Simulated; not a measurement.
# Run report: CH$_{4}$OSi$_{16}$, nudged elastic band (part 1 of 3)

- system: CH$_{4}$OSi$_{16}$ (slab, 22 atoms in the cell)
- method: DFT PBEsol, scalar-relativistic, plane waves, PAW, PAW set soft_1, no spin polarisation

The run did not end well. The input holds or restrains some coordinates. It belongs to a series of runs on one base structure; here: band between the two ends. Figures and captions count atoms from 1; the log counts them from 0 in places.

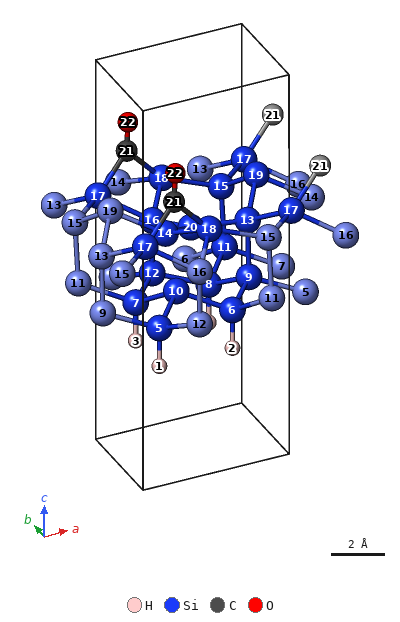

Fig. 1: The starting structure (ball-and-stick view of the cell of the calculation, with the vacuum cut short, seen slightly off an axis; neighbours outside the cell are drawn fainter; atoms are numbered from 1 in the order of the input). An atom can appear more than once, as a periodic image.

The input:
```yaml
crystal:
  lattice:
    - [7.67918, 0.0, 0.0]
    - [3.83959, 6.650365, 0.0]
    - [0.0, 0.0, 17.418765]
  atoms:
    - { symbol: H, position: [0.1666667, 0.1666667, 0.0574094] }
    - { symbol: H, position: [0.6666667, 0.1666667, 0.0574094] }
    - { symbol: H, position: [0.1666667, 0.6666667, 0.0574094] }
    - { symbol: H, position: [0.6666667, 0.6666667, 0.0574094] }
    - { symbol: Si, position: [0.1666667, 0.1666667, 0.1435234] }
    - { symbol: Si, position: [0.6666667, 0.1666667, 0.1435234] }
    - { symbol: Si, position: [0.1666667, 0.6666667, 0.1435234] }
    - { symbol: Si, position: [0.6666667, 0.6666667, 0.1435234] }
    - { symbol: Si, position: [-0.16671701, 0.33172998, 0.18558006] }
    - { symbol: Si, position: [0.33863587, 0.33915194, 0.19328603] }
    - { symbol: Si, position: [-0.17061569, 0.835791, 0.19549909] }
    - { symbol: Si, position: [0.33341611, 0.83235856, 0.17746775] }
    - { symbol: Si, position: [-0.18287223, 0.31019563, 0.3180536] }
    - { symbol: Si, position: [0.25235335, 0.30243181, 0.33500233] }
    - { symbol: Si, position: [-0.19884098, 0.82214627, 0.33651329] }
    - { symbol: Si, position: [0.31706866, 0.77869402, 0.30405287] }
    - { symbol: Si, position: [0.00859316, -0.02439554, 0.36282237] }
    - { symbol: Si, position: [0.44055528, -0.03996837, 0.36936133] }
    - { symbol: Si, position: [-0.06331845, 0.49444403, 0.38995481] }
    - { symbol: Si, position: [0.46609041, 0.42740473, 0.31710071] }
    - { symbol: C, position: [0.20740417, -0.0174418, 0.44707503] }
    - { symbol: O, position: [0.20882091, -0.03845515, 0.51412375] }
basis:
  ecutwfc: 420.0
kpoints:
  mp_grid: { grid: [2, 2, 1] }
hamiltonian:
  xc: pbesol
  pseudopotentials: { kind: paw, paw: { folder: soft_1 } }
scf:
  occupations: { method: fermi_dirac, width: 0.02 }
  lower_state_search: "off"
neb:
  images: 5
  f_tol: 0.05
  initial_path: idpp
  max_iterations: 16
  constraints: [{ sites: [0, 1, 2, 3, 4, 5, 6, 7] }]
  final_atoms:
    - { symbol: H, position: [0.1666667, 0.1666667, 0.0574094] }
    - { symbol: H, position: [0.6666667, 0.1666667, 0.0574094] }
    - { symbol: H, position: [0.1666667, 0.6666667, 0.0574094] }
    - { symbol: H, position: [0.6666667, 0.6666667, 0.0574094] }
    - { symbol: Si, position: [0.1666667, 0.1666667, 0.1435234] }
    - { symbol: Si, position: [0.6666667, 0.1666667, 0.1435234] }
    - { symbol: Si, position: [0.1666667, 0.6666667, 0.1435234] }
    - { symbol: Si, position: [0.6666667, 0.6666667, 0.1435234] }
    - { symbol: Si, position: [-0.16658391, 0.33235859, 0.17746775] }
    - { symbol: Si, position: [0.32938429, 0.33579103, 0.19549909] }
    - { symbol: Si, position: [-0.16136415, 0.83915197, 0.19328603] }
    - { symbol: Si, position: [0.33328297, 0.83173001, 0.18558006] }
    - { symbol: Si, position: [-0.18293136, 0.27869405, 0.30405287] }
    - { symbol: Si, position: [0.301159, 0.3221463, 0.33651329] }
    - { symbol: Si, position: [-0.24764667, 0.80243184, 0.33500233] }
    - { symbol: Si, position: [0.31712775, 0.81019566, 0.3180536] }
    - { symbol: Si, position: [-0.03390961, -0.07259524, 0.31710071] }
    - { symbol: Si, position: [0.43668153, -0.00555594, 0.38995481] }
    - { symbol: Si, position: [-0.05944474, 0.46003166, 0.36936133] }
    - { symbol: Si, position: [0.50859314, 0.47560449, 0.36282237] }
    - { symbol: C, position: [0.70740415, -0.51744177, 0.44707503] }
    - { symbol: O, position: [0.70882089, -0.53845512, 0.51412375] }
  order_check: false
```

Machine: 1 thread of Arm Neoverse V2, 24 GiB of memory available, shared host.

Launched with:
```bash
dft run input.yaml --threads 1 --pin off --max-ram 3072MiB --backend cpu --events-out ev --progress --plain --runs-dir out
```

What the program printed:
```
Warning: neb: disabling space-group detection — the band's intermediate images generally break the endpoint symmetry, so no spatial operation reduces the k-mesh or symmetrises the density, except that a semilocal band can use its path's symmetry ahead of convergence; time reversal is kept, so that k and −k are solved as one point where they differ and the mesh holds both, and exact exchange and, on two spinor components, a DFT+U term hold to it where the run has them: on two components no moment then forms, and a state that bears one, which a typed moment (crystal.atoms[].spin; refused beside efield: under a hybrid functional) reaches, can lie lower, under hf by electronvolts; crystal.symmetry.detect: false (a key that needs symmetry detection or time reversal refuses this as the deck is read) with time_reversal: false beside it drops time reversal too
Warning: [file] the record states the generating functional pbe (its physics header spells it `PBE`), which answers neither for hamiltonian.xc's functional nor for the pbesol family's — results may be inconsistent (PPs are generated against a specific XC)
Warning: [file] the record states the generating functional pbe (its physics header spells it `PBE`), which answers neither for hamiltonian.xc's functional nor for the pbesol family's — results may be inconsistent (PPs are generated against a specific XC)
Warning: [file] the record states the generating functional pbe (its physics header spells it `PBE`), which answers neither for hamiltonian.xc's functional nor for the pbesol family's — results may be inconsistent (PPs are generated against a specific XC)
Warning: [file] the record states the generating functional pbe (its physics header spells it `PBE`), which answers neither for hamiltonian.xc's functional nor for the pbesol family's — results may be inconsistent (PPs are generated against a specific XC)
Engine: dft, aarch64-unknown-linux-gnu
Pseudopotentials: kind: paw
Pseudopotential: H, paw, valence charge 1, recommended cutoff 420 eV (normal), [file]
Pseudopotential: Si, paw, valence charge 4, recommended cutoff 420 eV (normal), [file]
Pseudopotential: C, paw, valence charge 4, recommended cutoff 420 eV (normal), [file]
Pseudopotential: O, paw, valence charge 6, recommended cutoff 420 eV (normal), [file]
Functional definition: PBEsol
  exchange = pbesol_x
  correlation = pbesol_c
NEB image 0
Crystal: 22 atoms, lattice volume = 889.565 Å³
Basis set: ecut = 420 eV, 17333 PW (Γ), exchange–correlation on 108×108×240 points (8 copies of the dense FFT grid, shifted against one another)
Bands: 61, of which v1, the nominal top of the filled ones, is band 39 counted from 1 (38 counted from 0)
Symmetry: 1 space group operations
k-points: 4
Non-local potential: H, projectors of the file, l = 0: 2, l = 1: 1
Non-local potential: Si, projectors of the file, l = 0: 2, l = 1: 2, l = 2: 1
Non-local potential: C, projectors of the file, l = 0: 2, l = 1: 2, l = 2: 1
Non-local potential: O, projectors of the file, l = 0: 2, l = 1: 2, l = 2: 1
PAW form: soft (Blöchl's): semilocal exchange-correlation on the pseudo side does not see the compensation charge
PAW frozen core: Si, regenerated for the run's functional, and the local potential with it (the file was generated under x = pbe(κ = 0.804, μ = 0.2195149727645171), c = pbe(β = 0.06672455060314922))
PAW frozen core: C, regenerated for the run's functional, and the local potential with it (the file was generated under x = pbe(κ = 0.804, μ = 0.2195149727645171), c = pbe(β = 0.06672455060314922))
PAW frozen core: O, regenerated for the run's functional, and the local potential with it (the file was generated under x = pbe(κ = 0.804, μ = 0.2195149727645171), c = pbe(β = 0.06672455060314922))
PAW one-centre angular grid: H, 110 points (default); XC on 64 Gauss nodes
PAW one-centre angular grid: Si, 110 points (default); XC on 64 Gauss nodes
PAW one-centre angular grid: C, 110 points (default); XC on 64 Gauss nodes
PAW one-centre angular grid: O, 110 points (default); XC on 64 Gauss nodes
Initial density: superposition of atomic densities (neutral atoms: chi_scale 0, normalization atom)
Initial wavefunctions: pseudopotential atomic-orbital guess
Functional: x = pbesol(κ = 0.804, μ = 0.12345679012345678), c = pbesol(β = 0.046)
SCF iter   1: F=—  HF=-10810.658356 eV  |F-HF|=—  |Δ(HF+E_count)|=         —  Δρ=3.93e-2  dr2=1.37e1  ethr=3.10e-3  ⟨swp⟩=9.8  Hψ=1609  notcnv=0  defer=34
preconditioner: auto → Resta (q_TF=auto, 1.818 Å⁻¹)  ε∞=2.7  [insulator: Δε(μ)=0.877 eV  Ē_g=8.447 eV  σ=0.020 eV  W_gap=1.00  n_scr=94 (ndim 8)  ℏωp=10.9 eV  f_vac=0.468  D(μ)=0.00/eV (n_scr^D=0)  ε∞_Penn≈2.7  vacuum switching on, ρ_ref=5.2e-3 e/Å³]
SCF iter   2: F=—  HF=-10807.448508 eV  |F-HF|=—  |Δ(HF+E_count)|=    3.21e0  Δρ=2.07e-2  dr2=3.68e0  ethr=3.10e-3  ⟨swp⟩=3.5  Hψ=498  notcnv=0  defer=62
SCF iter   3: F=—  HF=-10806.855802 eV  |F-HF|=—  |Δ(HF+E_count)|=   5.93e-1  Δρ=1.34e-2  dr2=1.67e0  ethr=3.10e-3  ⟨swp⟩=3.5  Hψ=467  notcnv=0  defer=62
SCF iter   4: F=—  HF=-10806.522739 eV  |F-HF|=—  |Δ(HF+E_count)|=   3.33e-1  Δρ=2.51e-3  dr2=1.23e-1  ethr=2.14e-3  ⟨swp⟩=2.5  Hψ=443  notcnv=0  defer=60
SCF iter   5: F=—  HF=-10806.518662 eV  |F-HF|=—  |Δ(HF+E_count)|=   4.08e-3  Δρ=1.01e-3  dr2=3.44e-2  ethr=1.57e-4  ⟨swp⟩=3.0  Hψ=344  notcnv=0  defer=60
SCF iter   6: F=—  HF=-10806.520523 eV  |F-HF|=—  |Δ(HF+E_count)|=   1.86e-3  Δρ=5.35e-4  dr2=4.14e-3  ethr=4.41e-5  ⟨swp⟩=3.2  Hψ=296  notcnv=0  defer=60
SCF iter   7: F=—  HF=-10806.522846 eV  |F-HF|=—  |Δ(HF+E_count)|=   2.32e-3  Δρ=2.29e-4  dr2=7.78e-4  ethr=5.30e-6  ⟨swp⟩=2.0  Hψ=314  notcnv=0  defer=60
SCF iter   8: F=—  HF=-10806.523324 eV  |F-HF|=—  |Δ(HF+E_count)|=   4.78e-4  Δρ=6.06e-5  dr2=6.94e-5  ethr=9.97e-7  ⟨swp⟩=2.0  Hψ=340  notcnv=0  defer=60
SCF iter   9: F=—  HF=-10806.523424 eV  |F-HF|=—  |Δ(HF+E_count)|=   1.01e-4  Δρ=1.86e-5  dr2=5.65e-6  ethr=8.90e-8  ⟨swp⟩=2.0  Hψ=321  notcnv=0  defer=60
SCF iter  10: F=—  HF=-10806.523429 eV  |F-HF|=—  |Δ(HF+E_count)|=   5.12e-6  Δρ=7.44e-6  dr2=1.32e-6  ethr=7.24e-9  ⟨swp⟩=2.0  Hψ=309  notcnv=0  defer=60
SCF iter  11: F=-10806.523430 eV  HF=-10806.523430 eV  |F-HF|=6.20e-8  |Δ(HF+E_count)|=   3.80e-7  Δρ=2.62e-6  dr2=9.61e-8  ethr=1.28e-10  ⟨swp⟩=4.0  Hψ=1006  notcnv=0
SCF 1 converged in 11 iterations: F = -10806.523430 eV  dr2 = 9.61e-8
  greatest PAW one-centre occupation: 0.884 electrons in one spin orbital (limit 2), on the O atom at site 21 (counted from 0), in its partial waves of l = 0
NSCF: frozen V_eff on 4 k-points
NEB image 6
SCF iter   1: F=—  HF=-10810.658346 eV  |F-HF|=—  |Δ(HF+E_count)|=         —  Δρ=3.93e-2  dr2=1.37e1  ethr=3.10e-3  ⟨swp⟩=10.0  Hψ=1633  notcnv=0  defer=30
preconditioner: auto → Resta (q_TF=auto, 1.818 Å⁻¹)  ε∞=2.7  [insulator: Δε(μ)=0.877 eV  Ē_g=8.446 eV  σ=0.020 eV  W_gap=1.00  n_scr=94 (ndim 8)  ℏωp=10.9 eV  f_vac=0.468  D(μ)=0.00/eV (n_scr^D=0)  ε∞_Penn≈2.7  vacuum switching on, ρ_ref=5.2e-3 e/Å³]
SCF iter   2: F=—  HF=-10807.448523 eV  |F-HF|=—  |Δ(HF+E_count)|=    3.21e0  Δρ=2.07e-2  dr2=3.68e0  ethr=3.10e-3  ⟨swp⟩=3.5  Hψ=498  notcnv=0  defer=62
SCF iter   3: F=—  HF=-10806.855719 eV  |F-HF|=—  |Δ(HF+E_count)|=   5.93e-1  Δρ=1.34e-2  dr2=1.67e0  ethr=3.10e-3  ⟨swp⟩=3.5  Hψ=467  notcnv=0  defer=62
SCF iter   4: F=—  HF=-10806.522718 eV  |F-HF|=—  |Δ(HF+E_count)|=   3.33e-1  Δρ=2.51e-3  dr2=1.23e-1  ethr=2.14e-3  ⟨swp⟩=2.5  Hψ=443  notcnv=0  defer=60
SCF iter   5: F=—  HF=-10806.518668 eV  |F-HF|=—  |Δ(HF+E_count)|=   4.05e-3  Δρ=1.01e-3  dr2=3.44e-2  ethr=1.57e-4  ⟨swp⟩=3.2  Hψ=345  notcnv=0  defer=60
SCF iter   6: F=—  HF=-10806.520527 eV  |F-HF|=—  |Δ(HF+E_count)|=   1.86e-3  Δρ=5.35e-4  dr2=4.13e-3  ethr=4.41e-5  ⟨swp⟩=3.2  Hψ=296  notcnv=0  defer=60
SCF iter   7: F=—  HF=-10806.522851 eV  |F-HF|=—  |Δ(HF+E_count)|=   2.32e-3  Δρ=2.29e-4  dr2=7.77e-4  ethr=5.30e-6  ⟨swp⟩=2.0  Hψ=314  notcnv=0  defer=60
[...]
NSCF: frozen V_eff on 4 k-points
NEB end point (image 0): max|allowed force component| = 8.959e-3 eV/Å (the criterion of neb.relax_end_points is 1.000e-2)
NEB end point (image 6): max|allowed force component| = 8.959e-3 eV/Å (the criterion of neb.relax_end_points is 1.000e-2)
NEB image 1
preconditioner: auto → Resta (q_TF=auto, 1.818 Å⁻¹)  ε∞=2.7  [insulator: Δε(μ)=0.464 eV  Ē_g=8.441 eV  σ=0.020 eV  W_gap=1.00  n_scr=94 (ndim 8)  ℏωp=10.9 eV  f_vac=0.463  D(μ)=0.00/eV (n_scr^D=0)  ε∞_Penn≈2.7  vacuum switching on, ρ_ref=5.2e-3 e/Å³]
  greatest PAW one-centre occupation: 0.891 electrons in one spin orbital (limit 2), on the O atom at site 21 (counted from 0), in its partial waves of l = 0
NEB image 2
preconditioner: auto → LDOS  [insulator: Δε(μ)=0.140 eV  Ē_g=8.427 eV  σ=0.020 eV  W_gap=0.94  n_scr=94 (ndim 8)  ℏωp=10.9 eV  f_vac=0.461  D(μ)=1.46/eV (n_scr^D=2)  ε∞_Penn≈2.7  β→1.0]
  greatest PAW one-centre occupation: 0.894 electrons in one spin orbital (limit 2), on the O atom at site 21 (counted from 0), in its partial waves of l = 0
NEB image 3
preconditioner: auto → Resta (q_TF=auto, 1.818 Å⁻¹)  ε∞=2.6  [insulator: Δε(μ)=0.222 eV  Ē_g=8.460 eV  σ=0.020 eV  W_gap=0.99  n_scr=94 (ndim 8)  ℏωp=10.9 eV  f_vac=0.461  D(μ)=0.25/eV (n_scr^D=0)  ε∞_Penn≈2.6  vacuum switching on, ρ_ref=5.2e-3 e/Å³]
preconditioner: auto → LDOS  [insulator: Δε(μ)=0.360 eV  Ē_g=8.250 eV  σ=0.020 eV  W_gap=0.55  n_scr=94 (ndim 8)  ℏωp=10.9 eV  f_vac=0.469  D(μ)=14.64/eV (n_scr^D=80)  ε∞_Penn≈2.7  β→1.0]
  greatest PAW one-centre occupation: 0.897 electrons in one spin orbital (limit 2), on the O atom at site 21 (counted from 0), in its partial waves of l = 0
NEB image 4
preconditioner: auto → Resta (q_TF=auto, 1.818 Å⁻¹)  ε∞=2.6  [insulator: Δε(μ)=0.425 eV  Ē_g=8.472 eV  σ=0.020 eV  W_gap=1.00  n_scr=94 (ndim 8)  ℏωp=10.9 eV  f_vac=0.463  D(μ)=0.00/eV (n_scr^D=0)  ε∞_Penn≈2.6  vacuum switching on, ρ_ref=5.2e-3 e/Å³]
NEB image 5
preconditioner: auto → Resta (q_TF=auto, 1.818 Å⁻¹)  ε∞=2.6  [insulator: Δε(μ)=0.614 eV  Ē_g=8.454 eV  σ=0.020 eV  W_gap=1.00  n_scr=94 (ndim 8)  ℏωp=10.9 eV  f_vac=0.465  D(μ)=0.00/eV (n_scr^D=0)  ε∞_Penn≈2.6  vacuum switching on, ρ_ref=5.2e-3 e/Å³]
  greatest PAW one-centre occupation: 0.893 electrons in one spin orbital (limit 2), on the O atom at site 21 (counted from 0), in its partial waves of l = 0
NEB iter   1: max|band force component| = 7.639e0 eV/Å  barrier→ = 1.5456 eV  barrier← = 1.5456 eV  Δτ_max = 0.2000 Å  (78 SCF iters)
NEB image 1
Initial density: handed on by an earlier stage of this run
Initial wavefunctions: those handed on with the density
preconditioner: auto → Resta (q_TF=auto, 1.818 Å⁻¹)  ε∞=2.8  [insulator: Δε(μ)=0.761 eV  Ē_g=8.104 eV  σ=0.020 eV  W_gap=1.00  n_scr=94 (ndim 8)  ℏωp=10.9 eV  f_vac=0.496  D(μ)=0.00/eV (n_scr^D=0)  ε∞_Penn≈2.8  vacuum switching on, ρ_ref=4.8e-3 e/Å³]
  greatest PAW one-centre occupation: 0.888 electrons in one spin orbital (limit 2), on the O atom at site 21 (counted from 0), in its partial waves of l = 0
NEB image 2
preconditioner: auto → LDOS  [insulator: Δε(μ)=0.048 eV  Ē_g=8.102 eV  σ=0.020 eV  W_gap=0.53  n_scr=94 (ndim 8)  ℏωp=10.9 eV  f_vac=0.493  D(μ)=8.95/eV (n_scr^D=36)  ε∞_Penn≈2.8  β→1.0]
NEB image 3
preconditioner: auto → Resta (q_TF=auto, 1.818 Å⁻¹)  ε∞=2.8  [insulator: Δε(μ)=0.321 eV  Ē_g=8.110 eV  σ=0.020 eV  W_gap=1.00  n_scr=94 (ndim 8)  ℏωp=10.9 eV  f_vac=0.495  D(μ)=0.02/eV (n_scr^D=0)  ε∞_Penn≈2.8  vacuum switching on, ρ_ref=4.8e-3 e/Å³]
NEB image 4
preconditioner: auto → Resta (q_TF=auto, 1.818 Å⁻¹)  ε∞=2.8  [insulator: Δε(μ)=0.534 eV  Ē_g=8.109 eV  σ=0.020 eV  W_gap=1.00  n_scr=94 (ndim 8)  ℏωp=10.9 eV  f_vac=0.498  D(μ)=0.00/eV (n_scr^D=0)  ε∞_Penn≈2.8  vacuum switching on, ρ_ref=4.8e-3 e/Å³]
NEB image 5
preconditioner: auto → Resta (q_TF=auto, 1.818 Å⁻¹)  ε∞=2.8  [insulator: Δε(μ)=0.687 eV  Ē_g=8.123 eV  σ=0.020 eV  W_gap=1.00  n_scr=94 (ndim 8)  ℏωp=10.9 eV  f_vac=0.500  D(μ)=0.00/eV (n_scr^D=0)  ε∞_Penn≈2.8  vacuum switching on, ρ_ref=4.8e-3 e/Å³]
  greatest PAW one-centre occupation: 0.889 electrons in one spin orbital (limit 2), on the O atom at site 21 (counted from 0), in its partial waves of l = 0
NEB iter   2: max|band force component| = 1.656e0 eV/Å  barrier→ = 1.1571 eV  barrier← = 1.1571 eV  Δτ_max = 0.2000 Å  (47 SCF iters)
[... from here on the SCF iterations and repeated set-up lines of each step are left out, up to the last step ...]
NEB image 1
NEB image 2
NEB image 3
NEB image 4
NEB image 5
NEB iter   3: max|band force component| = 6.922e-1 eV/Å  barrier→ = 0.9599 eV  barrier← = 0.9599 eV  Δτ_max = 0.2000 Å  (49 SCF iters)
NEB image 1
NEB image 2
NEB image 3
NEB image 4
NEB image 5
NEB iter   4: max|band force component| = 7.028e-1 eV/Å  barrier→ = 0.8267 eV  barrier← = 0.8267 eV  Δτ_max = 0.1036 Å  (47 SCF iters)
NEB image 1
NEB image 2
NEB image 3
NEB image 4
NEB image 5
NEB iter   5: max|band force component| = 4.761e-1 eV/Å  barrier→ = 0.7430 eV  barrier← = 0.7430 eV  CI = image 2  Δτ_max = 0.0976 Å  (46 SCF iters)
NEB image 1
NEB image 2
NEB image 3
NEB image 4
NEB image 5
NEB iter   6: max|band force component| = 5.698e-1 eV/Å  barrier→ = 0.7146 eV  barrier← = 0.7146 eV  CI = image 2  Δτ_max = 0.1003 Å  (43 SCF iters)
NEB image 1
NEB image 2
NEB image 3
NEB image 4
NEB image 5
NEB iter   7: max|band force component| = 5.001e-1 eV/Å  barrier→ = 0.6828 eV  barrier← = 0.6828 eV  CI = image 2  Δτ_max = 0.1999 Å  (42 SCF iters)
NEB image 1
NEB image 2
NEB image 3
NEB image 4
NEB image 5
NEB iter   8: max|band force component| = 4.158e-1 eV/Å  barrier→ = 0.6195 eV  barrier← = 0.6195 eV  CI = image 2  Δτ_max = 0.2000 Å  (45 SCF iters)
NEB image 1
NEB image 2
NEB image 3
NEB image 4
NEB image 5
NEB iter   9: max|band force component| = 3.468e-1 eV/Å  barrier→ = 0.6272 eV  barrier← = 0.6272 eV  CI = image 2  Δτ_max = 0.2000 Å  (46 SCF iters)
NEB image 1
NEB image 2
NEB image 3
NEB image 4
NEB image 5
NEB iter  10: max|band force component| = 7.759e-1 eV/Å  barrier→ = 0.6394 eV  barrier← = 0.6394 eV  CI = image 2  Δτ_max = 0.1003 Å  (46 SCF iters)
NEB image 1
NEB image 2
NEB image 3
NEB image 4
NEB image 5
NEB iter  11: max|band force component| = 5.328e-1 eV/Å  barrier→ = 0.6353 eV  barrier← = 0.6353 eV  CI = image 2  Δτ_max = 0.1047 Å  (43 SCF iters)
NEB image 1
NEB image 2
NEB image 3
NEB image 4
NEB image 5
NEB iter  12: max|band force component| = 4.317e-1 eV/Å  barrier→ = 0.6137 eV  barrier← = 0.6137 eV  CI = image 2  Δτ_max = 0.1002 Å  (45 SCF iters)
NEB image 1
NEB image 2
NEB image 3
NEB image 4
NEB image 5
NEB iter  13: max|band force component| = 3.316e-1 eV/Å  barrier→ = 0.5925 eV  barrier← = 0.5925 eV  CI = image 2  Δτ_max = 0.1000 Å  (45 SCF iters)
NEB image 1
NEB image 2
NEB image 3
NEB image 4
NEB image 5
NEB iter  14: max|band force component| = 2.607e-1 eV/Å  barrier→ = 0.5788 eV  barrier← = 0.5788 eV  CI = image 2  Δτ_max = 0.1002 Å  (44 SCF iters)
NEB image 1
NEB image 2
NEB image 3
NEB image 4
NEB image 5
NEB iter  15: max|band force component| = 1.207e0 eV/Å  barrier→ = 0.5988 eV  barrier← = 0.5988 eV  CI = image 1  Δτ_max = 0.1019 Å  (41 SCF iters)
NEB image 1
preconditioner: auto → Resta (q_TF=auto, 1.818 Å⁻¹)  ε∞=2.8  [insulator: Δε(μ)=0.458 eV  Ē_g=8.080 eV  σ=0.020 eV  W_gap=1.00  n_scr=94 (ndim 8)  ℏωp=10.9 eV  f_vac=0.494  D(μ)=0.00/eV (n_scr^D=0)  ε∞_Penn≈2.8  vacuum switching on, ρ_ref=4.7e-3 e/Å³]
NEB image 2
preconditioner: auto → Resta (q_TF=auto, 1.818 Å⁻¹)  ε∞=2.8  [insulator: Δε(μ)=0.404 eV  Ē_g=8.088 eV  σ=0.020 eV  W_gap=1.00  n_scr=94 (ndim 8)  ℏωp=10.9 eV  f_vac=0.485  D(μ)=0.00/eV (n_scr^D=0)  ε∞_Penn≈2.8  vacuum switching on, ρ_ref=4.7e-3 e/Å³]
NEB image 3
preconditioner: auto → Resta (q_TF=auto, 1.818 Å⁻¹)  ε∞=2.8  [insulator: Δε(μ)=0.811 eV  Ē_g=8.082 eV  σ=0.020 eV  W_gap=1.00  n_scr=94 (ndim 8)  ℏωp=10.9 eV  f_vac=0.499  D(μ)=0.00/eV (n_scr^D=0)  ε∞_Penn≈2.8  vacuum switching on, ρ_ref=4.7e-3 e/Å³]
NEB image 4
preconditioner: auto → Resta (q_TF=auto, 1.818 Å⁻¹)  ε∞=2.8  [insulator: Δε(μ)=0.624 eV  Ē_g=8.120 eV  σ=0.020 eV  W_gap=1.00  n_scr=94 (ndim 8)  ℏωp=10.9 eV  f_vac=0.503  D(μ)=0.00/eV (n_scr^D=0)  ε∞_Penn≈2.8  vacuum switching on, ρ_ref=4.8e-3 e/Å³]
NEB image 5
preconditioner: auto → Resta (q_TF=auto, 1.818 Å⁻¹)  ε∞=2.8  [insulator: Δε(μ)=0.635 eV  Ē_g=8.198 eV  σ=0.020 eV  W_gap=1.00  n_scr=94 (ndim 8)  ℏωp=10.9 eV  f_vac=0.494  D(μ)=0.00/eV (n_scr^D=0)  ε∞_Penn≈2.8  vacuum switching on, ρ_ref=4.9e-3 e/Å³]
[...]
SCF 82 converged in 8 iterations: F = -10806.605419 eV  dr2 = 4.75e-8
NEB iter  16: max|band force component| = 8.048e-1 eV/Å  barrier→ = 0.6338 eV  barrier← = 0.6338 eV  CI = image 1  Δτ_max = 0.2000 Å  (43 SCF iters)
```

The PBEsol path search behind this (22 atoms in its input) lasted 20 min of wall time on one thread of Arm Neoverse V2. The machine was shared, so the time is rough. The program was a development build.
